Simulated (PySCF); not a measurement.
WO2(SMe)2 (C2H6O2S2W).

Method: PBE0/def2-SVPD; geometry: GFN2-xTB; program: PySCF. Core potentials replace the inner electrons of W; spin–orbit coupling isn't included. This is a single-reference result, which may miss multireference character in this system. No frequency check shows the geometry to be a minimum. GFN2-xTB bond lengths at metals and heavier atoms can be off by up to 0.1 Å and shapes distorted, which carries into these values.

Cartesian coordinates (Å):

```
W1      -0.0201    0.3830   -0.0478
O2      -0.6883    1.6943    0.7556
O3      -0.0253    0.3597   -1.7283
S4      -1.3589   -1.4688    0.5288
C5      -2.8349   -0.6230   -0.2018
H6      -3.0642    0.2630    0.3971
H7      -3.6637   -1.3285   -0.1637
H8      -2.6145   -0.3537   -1.2414
S9       2.1145   -0.1625    0.7136
C10      2.3635   -1.4208   -0.6222
H11      1.4982   -2.0899   -0.6763
H12      3.2507   -1.9938   -0.3582
H13      2.5256   -0.9063   -1.5695
```

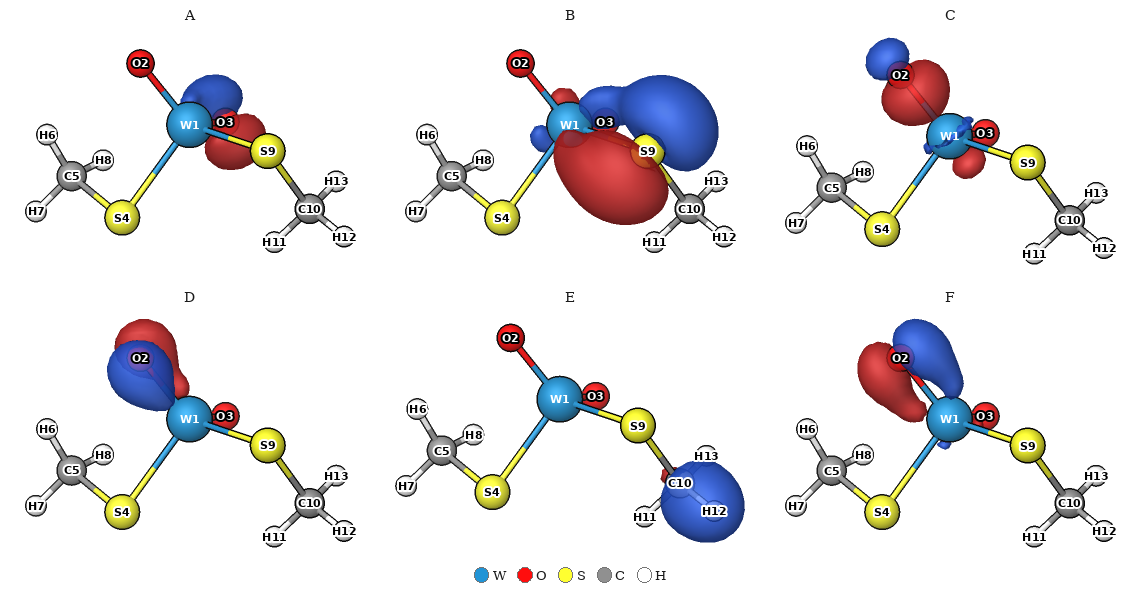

Pipek–Mezey orbitals, occupied; each surface holds about 70 % of the orbital's density. Energies are diagonal elements of the Fock matrix.

> Identify each orbital.

By panel:
- A: lone pair on O3 (p-type) (O3 88 %, W1 10 %; −10.8 eV)
- B: lone pair on S9 (p-type) (S9 91 %, W1 6 %; −8.9 eV)
- C: σ bond O2–W1 (O2 61 %, W1 37 %; −15.1 eV)
- D: lone pair on O2 (p-type) (O2 88 %, W1 11 %; −10.9 eV)
- E: σ bond C10–H12 (C10 56 %, H12 42 %; −14.8 eV)
- F: lone pair on O2, partly donated to W1 (O2 83 %, W1 15 %; −11.1 eV)

Timing: the PySCF run behind this (13 atoms in its input) needed 99 s on one thread of AMD EPYC (Zen 3). The host was shared with other jobs.
